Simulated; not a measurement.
# CO on Ir(100): change of the work function, part 2 of 5

Wanted: Δφ(θ) for CO/Ir(100), starting from the hollow site.

Plane-wave DFT, PBE, built-in PAW.

So far, work function, upper face (eV): step 2 (the clean slab) 5.56.

### Step 3. The covered slab, k-mesh 4×4×1, coverage 0.111 ML

System of this step: CO/Ir(100). The cell holds 38 atoms: 36 Ir, 1 C and 1 O. Its edges and angles: a = 8.146 Å, b = 8.146 Å, c = 25.915 Å, α = 90.0°, β = 90.0°, γ = 90.0°. Vacuum lies along c.

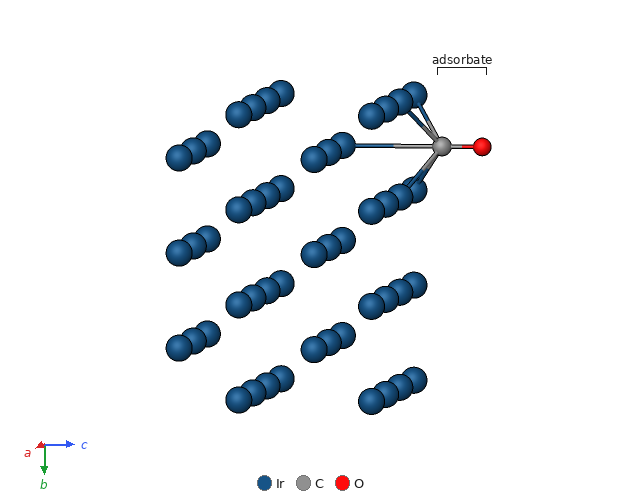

The cell of this step (iridium blue, carbon grey, oxygen red). Bonds to atoms that aren't drawn are left out. Some periodic images of atoms are drawn too.

The clean slab as it ended is repeated in the plane and the adsorbate is set on one face; the cell's size fixes the coverage, and the k-mesh shrinks with it to keep the sampling density about even. Adsorbate and upper layers relax, since the dipole depends on the height.

Input file input.yaml:

```yaml
crystal:
  lattice:
    - [8.1458701194, 0.0, 0.0]
    - [0.0, 8.1458701194, 0.0]
    - [0.0, 0.0, 25.9146726501]
  atoms:
    - { symbol: Ir, position: [0.1666666667, 0.1666666667, 0.3472936016] }
    - { symbol: Ir, position: [0.0, 0.0, 0.4213829033] }
    - { symbol: Ir, position: [0.1666666667, 0.1666666667, 0.4973079251] }
    - { symbol: Ir, position: [0.0, 0.0, 0.5689242318] }
    - { symbol: Ir, position: [0.1666666667, 0.5, 0.3472936016] }
    - { symbol: Ir, position: [0.0, 0.3333333333, 0.4213829033] }
    - { symbol: Ir, position: [0.1666666667, 0.5, 0.4973079251] }
    - { symbol: Ir, position: [0.0, 0.3333333333, 0.5689242318] }
    - { symbol: Ir, position: [0.1666666667, 0.8333333333, 0.3472936016] }
    - { symbol: Ir, position: [0.0, 0.6666666667, 0.4213829033] }
    - { symbol: Ir, position: [0.1666666667, 0.8333333333, 0.4973079251] }
    - { symbol: Ir, position: [0.0, 0.6666666667, 0.5689242318] }
    - { symbol: Ir, position: [0.5, 0.1666666667, 0.3472936016] }
    - { symbol: Ir, position: [0.3333333333, 0.0, 0.4213829033] }
    - { symbol: Ir, position: [0.5, 0.1666666667, 0.4973079251] }
    - { symbol: Ir, position: [0.3333333333, 0.0, 0.5689242318] }
    - { symbol: Ir, position: [0.5, 0.5, 0.3472936016] }
    - { symbol: Ir, position: [0.3333333333, 0.3333333333, 0.4213829033] }
    - { symbol: Ir, position: [0.5, 0.5, 0.4973079251] }
    - { symbol: Ir, position: [0.3333333333, 0.3333333333, 0.5689242318] }
    - { symbol: Ir, position: [0.5, 0.8333333333, 0.3472936016] }
    - { symbol: Ir, position: [0.3333333333, 0.6666666667, 0.4213829033] }
    - { symbol: Ir, position: [0.5, 0.8333333333, 0.4973079251] }
    - { symbol: Ir, position: [0.3333333333, 0.6666666667, 0.5689242318] }
    - { symbol: Ir, position: [0.8333333333, 0.1666666667, 0.3472936016] }
    - { symbol: Ir, position: [0.6666666667, 0.0, 0.4213829033] }
    - { symbol: Ir, position: [0.8333333333, 0.1666666667, 0.4973079251] }
    - { symbol: Ir, position: [0.6666666667, 0.0, 0.5689242318] }
    - { symbol: Ir, position: [0.8333333333, 0.5, 0.3472936016] }
    - { symbol: Ir, position: [0.6666666667, 0.3333333333, 0.4213829033] }
    - { symbol: Ir, position: [0.8333333333, 0.5, 0.4973079251] }
    - { symbol: Ir, position: [0.6666666667, 0.3333333333, 0.5689242318] }
    - { symbol: Ir, position: [0.8333333333, 0.8333333333, 0.3472936016] }
    - { symbol: Ir, position: [0.6666666667, 0.6666666667, 0.4213829033] }
    - { symbol: Ir, position: [0.8333333333, 0.8333333333, 0.4973079251] }
    - { symbol: Ir, position: [0.6666666667, 0.6666666667, 0.5689242318] }
    - { symbol: C, position: [0.1666666667, 0.1666666667, 0.6079441119] }
    - { symbol: O, position: [0.1666666667, 0.1666666667, 0.6527063984] }
kpoints:
  mp_grid: { grid: [4, 4, 1] }
hamiltonian:
  xc: pbe
scf:
  occupations: { method: fermi_dirac, width: 0.1 }
  convergence: { dr2_threshold: 1.0e-08 }
efield:
  axis: 3
  dipole_correction: true
  ramp_position: 0.97
  ramp_width: 0.06
relax:
  f_tol: 0.02
  max_steps: 60
  constraints:
    - { sites: [0, 1, 4, 5, 8, 9, 12, 13, 16, 17, 20, 21, 24, 25, 28, 29, 32, 33] }
output:
  bader: true
  write_potential: true
  write_density: true
  volumetric_format: npy
```

Launch:

```
$ dft run input.yaml --threads 4 --pin off --max-ram 12288MiB --backend cpu --events-out ev --progress --plain --runs-dir out
```

Numbers of over 12 decimals in the logs are rounded to 6 here.

Output:

```text
[...]
Crystal: 38 atoms, lattice volume = 1719.573 Å³
Basis set: ecut = 420 eV, 33663 PW (Γ), exchange–correlation on 120×120×360 points (8 copies of the dense FFT grid, shifted against one another)
Bands: 374, of which v1, the nominal top of the filled ones, is band 311 counted from 1 (310 counted from 0)
Symmetry: 8 space group operations
[...]
k-points: 6 of 16
[...]
SCF iter   1: F=—  HF=-430465.413936 eV  |F-HF|=—  |Δ(HF+E_count)|=         —  Δρ=6.45e-3  dr2=4.40e0  ethr=1.77e-3  p=-0.136 e·Å  D=-1.43e-2 V/Å  ΔV_dip=0.37 eV  dr2_dipole=4.81e-2  V_vac-E_F(+/−)=5.55/5.18 eV  ⟨swp⟩=8.5  Hψ=9853  notcnv=0  defer=69
[...]
SCF iter  11: F=-430465.229543 eV  HF=-430465.229543 eV  |F-HF|=2.89e-8  |Δ(HF+E_count)|=   1.08e-7  Δρ=2.49e-7  dr2=1.88e-9  ethr=1.61e-12  p=-0.114 e·Å  D=-1.20e-2 V/Å  ΔV_dip=0.31 eV  dr2_dipole=1.20e-10  V_vac-E_F(+/−)=5.87/5.56 eV  ⟨swp⟩=9.5  Hψ=15163  notcnv=0
SCF 1 converged in 11 iterations: F = -430465.229543 eV  dr2 = 1.88e-9
[...]
relax step   1: F+E_penalty+E_count = -430465.22954264 eV  Δ(F+E_penalty+E_count) = +0.000e0 eV  max|allowed force component| = 5.522e0 eV/Å  Δτ_max = 0.0000 Å  (11 SCF iters, accepted)
[...]
SCF iter  10: F=-430465.617124 eV  HF=-430465.617124 eV  |F-HF|=2.49e-8  |Δ(HF+E_count)|=   1.64e-7  Δρ=2.56e-7  dr2=2.96e-9  ethr=1.61e-12  p=-0.162 e·Å  D=-1.70e-2 V/Å  ΔV_dip=0.44 eV  dr2_dipole=2.08e-10  V_vac-E_F(+/−)=5.99/5.55 eV  ⟨swp⟩=9.8  Hψ=15081  notcnv=0
SCF 2 converged in 10 iterations: F = -430465.617124 eV  dr2 = 2.96e-9
[...]
relax step   2: F+E_penalty+E_count = -430465.61712392 eV  Δ(F+E_penalty+E_count) = -3.876e-1 eV  max|allowed force component| = 7.227e-1 eV/Å  Δτ_max = 0.1948 Å  (10 SCF iters, accepted)
SCF iter   1: F=—  HF=-430465.681739 eV  |F-HF|=—  |Δ(HF+E_count)|=         —  Δρ=2.58e-3  dr2=5.77e-2  ethr=1.33e-4  p=-0.162 e·Å  D=-1.70e-2 V/Å  ΔV_dip=0.44 eV  dr2_dipole=1.61e-4  V_vac-E_F(+/−)=5.99/5.55 eV  ⟨swp⟩=4.7  Hψ=5543  notcnv=0  defer=93
[...]
SCF iter   9: F=-430465.672642 eV  HF=-430465.672642 eV  |F-HF|=2.86e-8  |Δ(HF+E_count)|=   9.24e-8  Δρ=2.45e-7  dr2=1.97e-9  ethr=1.61e-12  p=-0.169 e·Å  D=-1.78e-2 V/Å  ΔV_dip=0.46 eV  dr2_dipole=1.03e-11  V_vac-E_F(+/−)=6.02/5.56 eV  ⟨swp⟩=9.7  Hψ=15133  notcnv=0
SCF 3 converged in 9 iterations: F = -430465.672642 eV  dr2 = 1.97e-9
[...]
relax step   3: F+E_penalty+E_count = -430465.67264244 eV  Δ(F+E_penalty+E_count) = -5.552e-2 eV  max|allowed force component| = 4.632e-1 eV/Å  Δτ_max = 0.0768 Å  (9 SCF iters, accepted)
[...]
relax step   4: F+E_penalty+E_count = -430465.68035020 eV  Δ(F+E_penalty+E_count) = -7.708e-3 eV  max|allowed force component| = 2.985e-1 eV/Å  Δτ_max = 0.0396 Å  (8 SCF iters, accepted)
[...]
relax step   5: F+E_penalty+E_count = -430465.68109222 eV  Δ(F+E_penalty+E_count) = -7.420e-4 eV  max|allowed force component| = 2.190e-2 eV/Å  Δτ_max = 0.0027 Å  (7 SCF iters, accepted)
SCF iter   1: F=—  HF=-430465.682275 eV  |F-HF|=—  |Δ(HF+E_count)|=         —  Δρ=5.44e-5  dr2=1.54e-4  ethr=4.50e-7  p=-0.163 e·Å  D=-1.71e-2 V/Å  ΔV_dip=0.44 eV  dr2_dipole=3.93e-5  V_vac-E_F(+/−)=6.00/5.56 eV  ⟨swp⟩=2.0  Hψ=3702  notcnv=0  defer=86
[...]
SCF iter   6: F=-430465.681110 eV  HF=-430465.681110 eV  |F-HF|=3.22e-8  |Δ(HF+E_count)|=   6.57e-8  Δρ=3.09e-7  dr2=3.39e-9  ethr=1.61e-12  p=-0.163 e·Å  D=-1.71e-2 V/Å  ΔV_dip=0.44 eV  dr2_dipole=7.90e-11  V_vac-E_F(+/−)=6.00/5.56 eV  ⟨swp⟩=9.3  Hψ=14554  notcnv=0
SCF 6 converged in 6 iterations: F = -430465.681110 eV  dr2 = 3.39e-9
relax step   6: F+E_penalty+E_count = -430465.68110961 eV  Δ(F+E_penalty+E_count) = -1.739e-5 eV  max|allowed force component| = 4.783e-3 eV/Å  Δτ_max = 0.0011 Å  (6 SCF iters, accepted)
NSCF: frozen V_eff on 6 k-points
[...]
SCF converged after 6 iterations
Free energy (F): -430465.681110 eV
[...]
Internal energy: -430463.985867 eV  (E = F + TS)
E sigma→0 (E₀):  -430464.833488 eV
Entropy (-TS):   -1.695243 eV (-44.612 meV/atom)
Fermi energy:    3.661741 eV
Dipole field:    D = -0.017102 V/Å  (p = -0.162524 e·Å, saw-weighted, corrected)
Work function:   Φ+ = 6.0043 eV   Φ− = 5.5611 eV
[...]
--- Forces (eV/Å), atoms counted from 1 ---
  atom   1  Ir     0.00000000     0.00000000     0.62940462
  atom   2  Ir    -0.05340262    -0.05340262    -0.60531096
  atom   3  Ir    -0.00000000     0.00000000    -0.00038951
  atom   4  Ir    -0.00007864    -0.00007864     0.00055992
  atom   5  Ir     0.00000000    -0.00286598     0.63109479
  atom   6  Ir    -0.05340262     0.05340262    -0.60531096
  atom   7  Ir     0.00000000     0.00042323    -0.00041227
  atom   8  Ir    -0.00007864     0.00007864     0.00055992
  atom   9  Ir     0.00000000     0.00286598     0.63109479
  atom  10  Ir    -0.01431764     0.00000000    -0.63040154
  atom  11  Ir     0.00000000    -0.00042323    -0.00041227
  atom  12  Ir     0.00024149     0.00000000     0.00202357
  atom  13  Ir    -0.00286598     0.00000000     0.63109479
  atom  14  Ir     0.05340262    -0.05340262    -0.60531096
  atom  15  Ir     0.00042323     0.00000000    -0.00041227
  atom  16  Ir     0.00007864    -0.00007864     0.00055992
  atom  17  Ir     0.00543825     0.00543825     0.63983167
  atom  18  Ir     0.05340262     0.05340262    -0.60531096
  atom  19  Ir     0.00037937     0.00037937     0.00053634
  atom  20  Ir     0.00007864     0.00007864     0.00055992
  atom  21  Ir     0.00543825    -0.00543825     0.63983167
  atom  22  Ir     0.01431764     0.00000000    -0.63040154
  atom  23  Ir     0.00037937    -0.00037937     0.00053634
  atom  24  Ir    -0.00024149     0.00000000     0.00202357
  atom  25  Ir     0.00286598     0.00000000     0.63109479
  atom  26  Ir    -0.00000000    -0.01431764    -0.63040154
  atom  27  Ir    -0.00042323     0.00000000    -0.00041227
  atom  28  Ir     0.00000000     0.00024149     0.00202357
  atom  29  Ir    -0.00543825     0.00543825     0.63983167
  atom  30  Ir    -0.00000000     0.01431764    -0.63040154
  atom  31  Ir    -0.00037937     0.00037937     0.00053634
  atom  32  Ir     0.00000000    -0.00024149     0.00202357
  atom  33  Ir    -0.00543825    -0.00543825     0.63983167
  atom  34  Ir    -0.00000000     0.00000000    -0.78049469
  atom  35  Ir    -0.00037937    -0.00037937     0.00053634
  atom  36  Ir    -0.00000000     0.00000000    -0.00031977
  atom  37  C      0.00000000     0.00000000     0.00478317
  atom  38  O     -0.00000000     0.00000000    -0.00474245
  max |Σ_I F_I| component: 7.25e-5 eV/Å
--- Band table (eV; the first three rows and the last of 6) ---
  k-point 0: bands = [... 307 lower, 3.3023, 3.5194, 3.5329, 3.5329, 3.6402, 3.6983, 3.6987, 3.6987, ... 59 higher]
  k-point 1: bands = [... 307 lower, 3.5875, 3.6239, 3.6326, 3.6867, 3.6948, 3.6952, 3.7078, 3.7273, ... 59 higher]
  k-point 2: bands = [... 307 lower, 3.4659, 3.6790, 3.6822, 3.6919, 3.6954, 3.7453, 3.8070, 3.8104, ... 59 higher]
  k-point 5: bands = [... 307 lower, 3.5004, 3.5327, 3.5327, 3.5433, 3.5485, 3.6359, 3.6382, 3.6382, ... 59 higher]
--- Relaxed structure (6 steps of the walk, 6 accepted, 0 SCFs on fresh bases) ---
  F+E_penalty+E_count = -430465.68110961 eV   max|allowed force component| = 4.783e-3 eV/Å
  atoms:
    - { symbol: Ir, position: [0.166667, 0.166667, 0.347294] }
    - { symbol: Ir, position: [1.6666679732231007e-11, 1.6666679732231007e-11, 0.421383] }
    - { symbol: Ir, position: [0.166667, 0.166667, 0.495707] }
    - { symbol: Ir, position: [0.00105268, 0.00105268, 0.570024] }
    - { symbol: Ir, position: [0.166667, 0.500000, 0.347294] }
    - { symbol: Ir, position: [1.6666679732231007e-11, 0.333333, 0.421383] }
    - { symbol: Ir, position: [0.166667, 0.500476, 0.497067] }
    - { symbol: Ir, position: [0.00105268, 0.332281, 0.570024] }
    - { symbol: Ir, position: [0.166667, 0.833333, 0.347294] }
    - { symbol: Ir, position: [1.6666679732231007e-11, 0.666667, 0.421383] }
    - { symbol: Ir, position: [0.166667, 0.832858, 0.497067] }
    - { symbol: Ir, position: [0.000251562, 0.666667, 0.568674] }
    - { symbol: Ir, position: [0.500000, 0.166667, 0.347294] }
    - { symbol: Ir, position: [0.333333, 1.6666679732231007e-11, 0.421383] }
    - { symbol: Ir, position: [0.500476, 0.166667, 0.497067] }
    - { symbol: Ir, position: [0.332281, 0.00105268, 0.570024] }
    - { symbol: Ir, position: [0.500000, 0.500000, 0.347294] }
    - { symbol: Ir, position: [0.333333, 0.333333, 0.421383] }
    - { symbol: Ir, position: [0.500126, 0.500126, 0.497344] }
    - { symbol: Ir, position: [0.332281, 0.332281, 0.570024] }
    - { symbol: Ir, position: [0.500000, 0.833333, 0.347294] }
    - { symbol: Ir, position: [0.333333, 0.666667, 0.421383] }
    - { symbol: Ir, position: [0.500126, 0.833207, 0.497344] }
    - { symbol: Ir, position: [0.333082, 0.666667, 0.568674] }
    - { symbol: Ir, position: [0.833333, 0.166667, 0.347294] }
    - { symbol: Ir, position: [0.666667, 1.6666679732231007e-11, 0.421383] }
    - { symbol: Ir, position: [0.832858, 0.166667, 0.497067] }
    - { symbol: Ir, position: [0.666667, 0.000251562, 0.568674] }
    - { symbol: Ir, position: [0.833333, 0.500000, 0.347294] }
    - { symbol: Ir, position: [0.666667, 0.333333, 0.421383] }
    - { symbol: Ir, position: [0.833207, 0.500126, 0.497344] }
    - { symbol: Ir, position: [0.666667, 0.333082, 0.568674] }
    - { symbol: Ir, position: [0.833333, 0.833333, 0.347294] }
    - { symbol: Ir, position: [0.666667, 0.666667, 0.421383] }
    - { symbol: Ir, position: [0.833207, 0.833207, 0.497344] }
    - { symbol: Ir, position: [0.666667, 0.666667, 0.568754] }
    - { symbol: C, position: [0.166667, 0.166667, 0.617867] }
    - { symbol: O, position: [0.166667, 0.166667, 0.664290] }
--- Bader charges: 38 sites ---
  site symbol  charge [e]  shift [e]
     0     Ir     -0.0584     0.0000
     1     Ir      0.0552     0.0000
     2     Ir      0.0680     0.0000
     3     Ir      0.0466     0.0006
     4     Ir     -0.0598     0.0000
     5     Ir      0.0552     0.0000
     6     Ir      0.0678     0.0001
     7     Ir      0.0467     0.0006
     8     Ir     -0.0598     0.0000
     9     Ir      0.0529     0.0000
    10     Ir      0.0678     0.0001
    11     Ir     -0.0536     0.0001
    12     Ir     -0.0598     0.0000
    13     Ir      0.0552     0.0000
    14     Ir      0.0678     0.0001
    15     Ir      0.0466     0.0006
    16     Ir     -0.0596     0.0000
    17     Ir      0.0552     0.0000
    18     Ir      0.0505     0.0001
    19     Ir      0.0467     0.0006
    20     Ir     -0.0596     0.0000
    21     Ir      0.0529     0.0000
    22     Ir      0.0505     0.0001
    23     Ir     -0.0536     0.0001
    24     Ir     -0.0598     0.0000
    25     Ir      0.0529     0.0000
    26     Ir      0.0678     0.0001
    27     Ir     -0.0536     0.0001
    28     Ir     -0.0596     0.0000
    29     Ir      0.0529     0.0000
    30     Ir      0.0505     0.0001
    31     Ir     -0.0536     0.0001
    32     Ir     -0.0596     0.0000
    33     Ir      0.0572     0.0000
    34     Ir      0.0505     0.0001
    35     Ir     -0.0531     0.0001
    36      C      0.6172     0.0013
    37      O     -1.0309     0.0036
  estimated error of the sums over rays = 5.0e-4 e
```

It took 19 min on 4 threads of Arm Neoverse V1, shared host; peak memory 9.2 GiB; 75 min of CPU time.

This run has no spin polarisation, although Ir can carry a moment.

Step by step:

```tsv
step	energy less that of the first step (eV)	largest force component (eV/Å)
1	0.0000	5.5224
2	-0.3876	0.7227
3	-0.4431	0.4632
4	-0.4508	0.2985
5	-0.4515	0.0219
6	-0.4516	0.0048
```

Forces are held to the 8 operations that the run works with; a distortion that breaks them can't arise in this run.

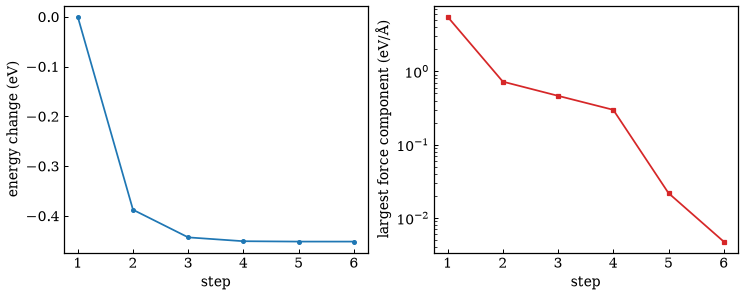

Energy and largest force along the relaxation.

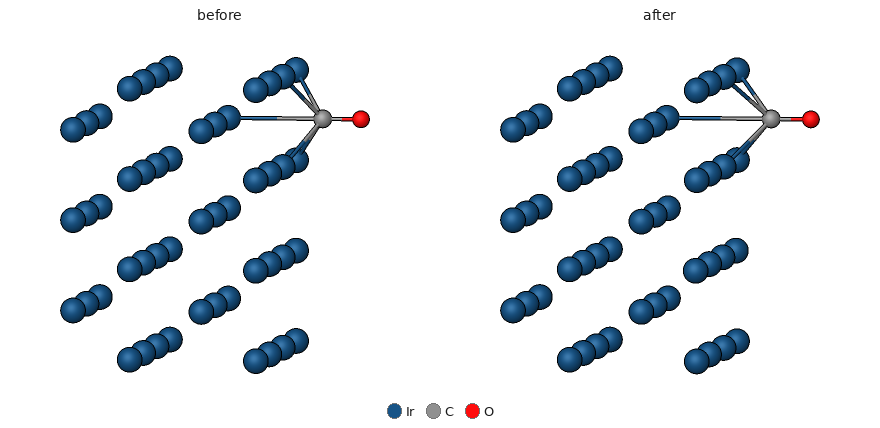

Before and after, at one scale. Bonds to atoms that aren't drawn are left out.

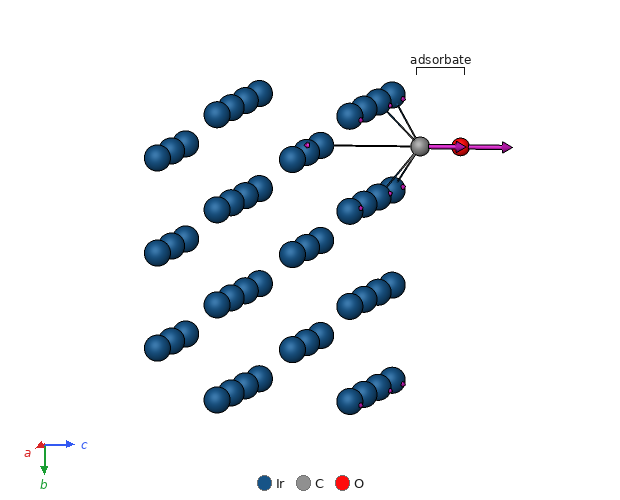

Displacements in the relaxation, exaggerated; the longest in the cell stands for 0.30 Å. Bonds to atoms that aren't drawn are left out. Some periodic images of atoms are drawn too.

The atoms that moved most (Å):

```tsv
atom	dx	dy	dz	length
O38	0.000	0.000	0.300	0.300
C37	0.000	0.000	0.257	0.257
Ir3	0.000	0.000	-0.041	0.041
Ir4	0.009	0.009	0.029	0.031
Ir8	0.009	-0.009	0.029	0.031
Ir16	-0.009	0.009	0.029	0.031
Ir20	-0.009	-0.009	0.029	0.031
Ir15	0.004	0.000	-0.006	0.007
```

The relaxed structure:

```xyz
38
Lattice="8.1459 0.0000 0.0000 0.0000 8.1459 0.0000 0.0000 0.0000 25.9147" Properties=species:S:1:pos:R:3
Ir    1.3576    1.3576    9.0000
Ir    0.0000    0.0000   10.9200
Ir    1.3576    1.3576   12.8461
Ir    0.0086    0.0086   14.7720
Ir    1.3576    4.0729    9.0000
Ir    0.0000    2.7153   10.9200
Ir    1.3576    4.0768   12.8813
Ir    0.0086    2.7067   14.7720
Ir    1.3576    6.7882    9.0000
Ir    0.0000    5.4306   10.9200
Ir    1.3576    6.7843   12.8813
Ir    0.0020    5.4306   14.7370
Ir    4.0729    1.3576    9.0000
Ir    2.7153    0.0000   10.9200
Ir    4.0768    1.3576   12.8813
Ir    2.7067    0.0086   14.7720
Ir    4.0729    4.0729    9.0000
Ir    2.7153    2.7153   10.9200
Ir    4.0740    4.0740   12.8885
Ir    2.7067    2.7067   14.7720
Ir    4.0729    6.7882    9.0000
Ir    2.7153    5.4306   10.9200
Ir    4.0740    6.7872   12.8885
Ir    2.7132    5.4306   14.7370
Ir    6.7882    1.3576    9.0000
Ir    5.4306    0.0000   10.9200
Ir    6.7843    1.3576   12.8813
Ir    5.4306    0.0020   14.7370
Ir    6.7882    4.0729    9.0000
Ir    5.4306    2.7153   10.9200
Ir    6.7872    4.0740   12.8885
Ir    5.4306    2.7132   14.7370
Ir    6.7882    6.7882    9.0000
Ir    5.4306    5.4306   10.9200
Ir    6.7872    6.7872   12.8885
Ir    5.4306    5.4306   14.7391
C     1.3576    1.3576   16.0118
O     1.3576    1.3576   17.2149
```

Numbers from this step:

- energy at zero smearing: -430464.8335 eV
- work function, upper face: 6.004 eV
- work function, lower face: 5.561 eV
- dipole along the normal: -0.1625 e·Å
- step between the vacuum levels: 0.4432 eV

Running mean over 1.92 Å of the planar mean; the ramp of the sawtooth is left out. Electron's electrostatic potential energy less the Fermi level against z:

```tsv
z (Å)	electron's electrostatic potential energy less the Fermi level (eV)
4	5.56
6	5.51
8	-3.50
10	-13.2
12	-13.0
14	-13.8
16	-1.22
18	5.54
20	6.00
22	6.00
```

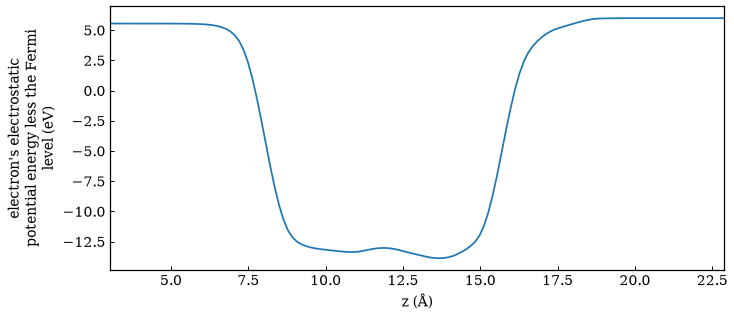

Electron's electrostatic potential energy less the Fermi level, plotted against z.

The relaxation took 6 steps and lowered the energy by 0.45 eV; the largest force on the free atoms ends at 0.0048 eV/Å.

The covered face has 6.00 eV, +0.44 eV against the clean one; the bare back face has moved by -0.01 eV, a measure of how thin the slab is.

(Continued in part 3 of 5.)

[Logs are printed without paths, hosts, clocks, repeated set-up lines and the standing remarks that a program may print on its own settings, such as how far it seeks lower states.]

[Hosts, paths, dates, database ids (printed as entryN), source tags and the programs' standing remarks are cut or masked in the printed files.]

[Maps of the electrostatic potential energy from the program leave out the sawtooth potential of an applied field or a dipole correction, so their vacuum need not be flat; planar profiles and work functions include it.]
